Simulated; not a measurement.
Single-point calculation of NiS$_{2}$

- system: NiS$_{2}$ (Fm-3m, 3 atoms in the cell)
- method: DFT, PBE, plane waves, PAW, no spin polarisation

The structure was built on a prototype by a generator. Some settings of this run were made unusual or wrong on purpose. The geometry comes from this level: r2SCAN. Figures and captions count atoms from 1; the log counts them from 0 in places.

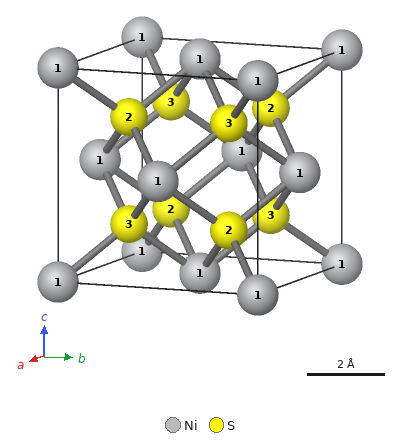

Figure 1. The structure (ball-and-stick view of the cell 4 times as large as that of the calculation, set on its symmetry axes, seen slightly off an axis; atoms are numbered from 1 in the order of the input). An atom can appear more than once, as a periodic image. Near neighbours in the periodic cell (some may lie outside the picture): Ni has 8 S at 2.46 Å; S has 4 Ni at 2.46 Å.

**The input**
```yaml
crystal:
  lattice:
    - [0.0, 2.8396653299, 2.8396653299]
    - [2.8396653299, 0.0, 2.8396653299]
    - [2.8396653299, 2.8396653299, 0.0]
  atoms:
    - { symbol: Ni, position: [0.0, 0.0, 0.0] }
    - { symbol: S, position: [0.25, 0.25, 0.25] }
    - { symbol: S, position: [0.75, 0.75, 0.75] }
kpoints:
  mp_grid: { grid: [6, 6, 6] }
hamiltonian:
  xc: pbe
scf:
  occupations: { method: fermi_dirac, width: 0.02 }
  n_extra_bands: 4
  max_iter: 72
output:
  forces: true
  stress: true
  eigenvalues: true
total_charge: 2
```

Machine: 4 threads of Arm Neoverse V1, 24 GiB of memory available, shared host.

Run as:
```bash
dft run input.yaml --threads 4 --pin off --max-ram 3686MiB --backend cpu --events-out ev --progress --plain --runs-dir out
```

**What the program printed**
```
scf.n_extra_bands = 4 over 14 filled bands (N_el = 28.0): the run solves 18 bands
Engine: dft, aarch64-unknown-linux-gnu
Pseudopotentials: kind: paw
Pseudopotential: Ni, paw, valence charge 18, recommended cutoff 420 eV (normal), Ni.paw
Pseudopotential: S, paw, valence charge 6, recommended cutoff 420 eV (normal), S.paw
Functional definition: PBE
  parameter kappa = 0.804
  parameter beta = 0.06672455060314922
  exchange = pbe_x(kappa = kappa, mu = beta*pi^2/3)
  correlation = pbe_c(beta = beta)
Crystal: 3 atoms, lattice volume = 45.796 Å³
Basis set: ecut = 420 eV, 893 PW (Γ), exchange–correlation on 54×54×54 points (8 copies of the dense FFT grid, shifted against one another)
Bands: 18, of which v1, the nominal top of the filled ones, is band 14 counted from 1 (13 counted from 0)
Symmetry: 48 space group operations
Space group: Fm-3m (ITA 225), of the structure as read, at distance tolerance 3.6e-5 Å
k-points: 16 of 216
Non-local potential: Ni, projectors of the file, l = 0: 3, l = 1: 2, l = 2: 3, l = 3: 1
Non-local potential: S, projectors of the file, l = 0: 2, l = 1: 2, l = 2: 2
PAW form: soft (Blöchl's): semilocal exchange-correlation on the pseudo side does not see the compensation charge
PAW one-centre angular grid: Ni, 590 points (default); XC on 64 Gauss nodes
PAW one-centre angular grid: S, 110 points (default); XC on 64 Gauss nodes
Initial density: superposition of atomic densities (neutral atoms scaled as one to the charged cell's electrons: chi_scale 0, normalization atom), corrected by the library's trained network
Initial wavefunctions: pseudopotential atomic-orbital guess
Functional: x = pbe(κ = 0.804, μ = 0.2195149727645171), c = pbe(β = 0.06672455060314922)
SCF iter   1: F=—  HF=-7705.519456 eV  |F-HF|=—  |Δ(HF+E_count)|=         —  Δρ=6.43e-1  dr2=1.39e2  ethr=1.77e-3  ⟨swp⟩=6.1  Hψ=1583  notcnv=0
preconditioner: auto → LDOS  [insulator: Δε(μ)=0.123 eV  Ē_g=14.299 eV  σ=0.020 eV  W_gap=0.73  n_scr=14 (ndim 8)  ℏωp=24.5 eV  f_vac=0.020  D(μ)=4.25/eV (n_scr^D=58)  ε∞_Penn≈3.9  β→1.0]
SCF iter   2: F=—  HF=-7918.108279 eV  |F-HF|=—  |Δ(HF+E_count)|=    2.13e2  Δρ=1.75e0  dr2=9.97e2  ethr=1.77e-3  ⟨swp⟩=8.6  Hψ=1734  notcnv=0  defer=1  recentre
SCF iter   3: F=—  HF=-7665.404248 eV  |F-HF|=—  |Δ(HF+E_count)|=    2.53e2  Δρ=1.26e-1  dr2=1.17e1  ethr=1.77e-3  ⟨swp⟩=5.2  Hψ=1288  notcnv=0  defer=2
SCF iter   4: F=—  HF=-7664.293596 eV  |F-HF|=—  |Δ(HF+E_count)|=    1.11e0  Δρ=1.30e-1  dr2=9.37e0  ethr=1.77e-3  ⟨swp⟩=2.2  Hψ=706  notcnv=0
SCF iter   5: F=—  HF=-7667.188850 eV  |F-HF|=—  |Δ(HF+E_count)|=    2.90e0  Δρ=4.21e-1  dr2=6.90e1  ethr=1.77e-3  ⟨swp⟩=4.8  Hψ=793  notcnv=0  defer=1  recentre
SCF iter   6: F=—  HF=-7664.274955 eV  |F-HF|=—  |Δ(HF+E_count)|=    2.91e0  Δρ=1.75e-1  dr2=1.10e1  ethr=1.77e-3  ⟨swp⟩=3.9  Hψ=867  notcnv=0
SCF iter   7: F=—  HF=-7663.413558 eV  |F-HF|=—  |Δ(HF+E_count)|=   8.61e-1  Δρ=6.36e-2  dr2=1.64e0  ethr=1.77e-3  ⟨swp⟩=2.1  Hψ=584  notcnv=0
SCF iter   8: F=—  HF=-7663.389066 eV  |F-HF|=—  |Δ(HF+E_count)|=   2.45e-2  Δρ=6.19e-2  dr2=1.42e0  ethr=1.77e-3  ⟨swp⟩=1.0  Hψ=368  notcnv=0
SCF iter   9: F=—  HF=-7663.292723 eV  |F-HF|=—  |Δ(HF+E_count)|=   9.63e-2  Δρ=1.82e-2  dr2=1.08e-1  ethr=1.77e-3  ⟨swp⟩=2.1  Hψ=420  notcnv=0
SCF iter  10: F=—  HF=-7663.285774 eV  |F-HF|=—  |Δ(HF+E_count)|=   6.95e-3  Δρ=3.59e-3  dr2=4.99e-3  ethr=3.86e-4  ⟨swp⟩=2.0  Hψ=471  notcnv=0  defer=1
SCF iter  11: F=—  HF=-7663.285627 eV  |F-HF|=—  |Δ(HF+E_count)|=   1.47e-4  Δρ=2.08e-3  dr2=1.85e-3  ethr=1.78e-5  ⟨swp⟩=1.0  Hψ=287  notcnv=0  defer=1
SCF iter  12: F=—  HF=-7663.285529 eV  |F-HF|=—  |Δ(HF+E_count)|=   9.78e-5  Δρ=5.84e-4  dr2=1.40e-4  ethr=6.59e-6  ⟨swp⟩=1.0  Hψ=287  notcnv=0  defer=1
SCF iter  13: F=—  HF=-7663.285521 eV  |F-HF|=—  |Δ(HF+E_count)|=   8.19e-6  Δρ=2.30e-4  dr2=2.27e-5  ethr=4.99e-7  ⟨swp⟩=1.2  Hψ=290  notcnv=0  defer=1
SCF iter  14: F=—  HF=-7663.285535 eV  |F-HF|=—  |Δ(HF+E_count)|=   1.41e-5  Δρ=4.53e-5  dr2=8.16e-7  ethr=8.11e-8  ⟨swp⟩=1.1  Hψ=288  notcnv=0  defer=1
SCF iter  15: F=-7663.285535 eV  HF=-7663.285535 eV  |F-HF|=1.82e-9  |Δ(HF+E_count)|=   6.75e-8  Δρ=2.96e-6  dr2=3.31e-9  ethr=3.57e-10  ⟨swp⟩=3.6  Hψ=1162  notcnv=0
SCF 1 converged in 15 iterations: F = -7663.285535 eV  dr2 = 3.31e-9
  greatest PAW one-centre occupation: 1.000 electrons in one spin orbital (limit 2), on the Ni atom at site 0 (counted from 0), in its partial waves of l = 0
```

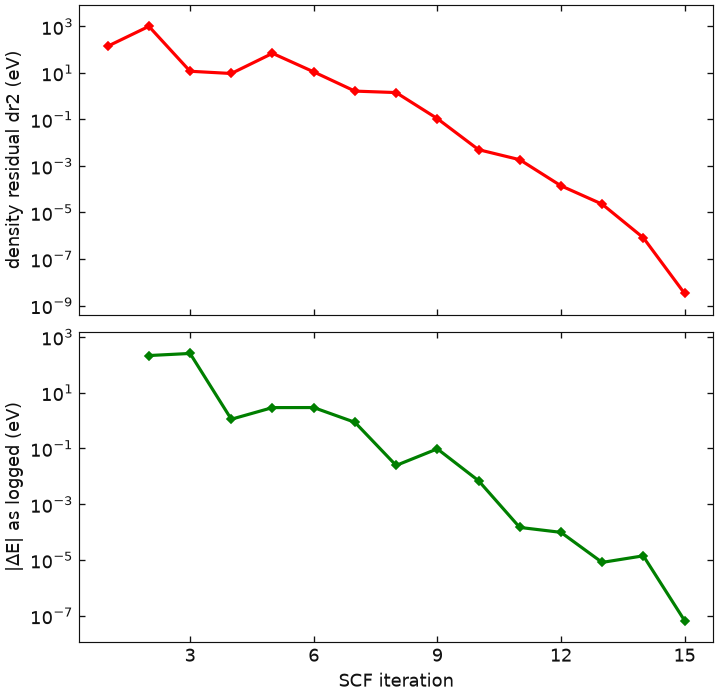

Figure 2. Convergence of the self-consistent field: density residual dr2 and size of the energy change against the SCF iteration. The residual falls unevenly and jumps up by a factor of two or more 2 times on the way down.

```
SCF converged after 15 iterations
Free energy (F): -7663.285535 eV
Harris-Foulkes:  -7663.285535 eV  (|F-HF|=1.82e-9)
Internal energy: -7663.280319 eV  (E = F + TS)
E sigma→0 (E₀):  -7663.282927 eV
Entropy (-TS):   -0.005216 eV (-1.739 meV/atom)
Fermi energy:    9.113811 eV
--- Per-component energies (eV) ---
  E_band       = -421.427563
  E_kinetic    = 448.301176
  E_local      = -4976.539536  (includes V_loc(G=0)·N_el)
  E_nonlocal   = 681.005984
  E_hartree    = 2099.459571
  E_xc         = -253.273784
  E_vxc        = -250.842365  (∫ρ·V_xc dr)
  E_paw        = -2821.895861  (= ΣΔE_a)
  E_vpaw       = -522.277016  (= ΣTr[D̂ρ^β])
  E_aug_tail   = 0.000497  (compensation charges beyond the density's cutoff)
  E_ewald      = -2840.338365
  E_smearing   = -0.005216  (= −TS)
  E_closure    = -0.000000  (closes the sum)
  E_deformation_potential = 33.306620  (in the stress; not in F)
  Σ components = -7663.285535   (vs F -7663.285535, Δ=0.00e0)
--- Forces (eV/Å), atoms counted from 1 ---
  atom   1  Ni     0.00000000    -0.00000000     0.00000000
  atom   2  S      0.00000000    -0.00000000    -0.00000000
  atom   3  S      0.00000000     0.00000000     0.00000000
  max |Σ_I F_I| component: 1.85e-17 eV/Å
--- Stress (GPa, compression-positive) ---
       -6.214029      -0.000000       0.000000
       -0.000000      -6.214029       0.000000
        0.000000       0.000000      -6.214029
  P = ⅓ Tr σ = -6.2140 GPa (-62.140 kbar)
--- Band table (eV; the first three rows and the last of 16) ---
  k-point 0: bands = ["-94.2839", "-54.5885", "-54.5885", "-54.5885", "-5.4730", "-0.2817", "4.8863", "4.8863", "4.8863", "7.6030", "7.6030", "9.8197", "9.8197", "9.8197", "9.9328", "9.9328", "9.9328", "15.0884"]
  k-point 1: bands = ["-94.2839", "-54.5886", "-54.5885", "-54.5885", "-5.2023", "-0.8246", "5.0283", "5.0283", "5.4983", "7.4844", "7.4844", "8.3503", "9.1248", "9.1248", "10.0590", "10.1208", "10.1208", "15.4271"]
  k-point 2: bands = ["-94.2839", "-54.5888", "-54.5885", "-54.5885", "-4.4334", "-1.9914", "5.3965", "5.3965", "6.5831", "7.0179", "7.2589", "7.2589", "8.1721", "8.1721", "9.2699", "10.1137", "10.1137", "16.3976"]
  k-point 15: bands = ["-94.2839", "-54.5888", "-54.5887", "-54.5887", "-3.3076", "-2.5892", "3.2033", "4.3008", "5.7992", "6.8393", "7.0538", "7.7961", "7.9909", "8.5414", "10.1990", "11.6037", "12.2541", "14.5816"]
```

**What the run reported**

| quantity | value |
| --- | --- |
| outcome | converged |
| space group (tolerance 0.01 Å) | Fm-3m (225) |
| electrons treated | 28 |
| free energy | −7663.2855 eV |
| Fermi energy | 9.114 eV |
| band gap | none (metallic) |
| pressure | −6.21 GPa |
| largest force (length of the vector) | under 0.001 eV/Å |
| wall time | 0.87 s (CPU time 2.4 s) |
| peak memory | 0.32 GiB |

**What went wrong**

Some settings of this run were drawn to be unusual or wrong. It converged; results that depend on the unusual settings are not reference values. The cell is charged and computed with a neutralising background, so its energy and pressure depend on the cell and aren't those of a real crystal.
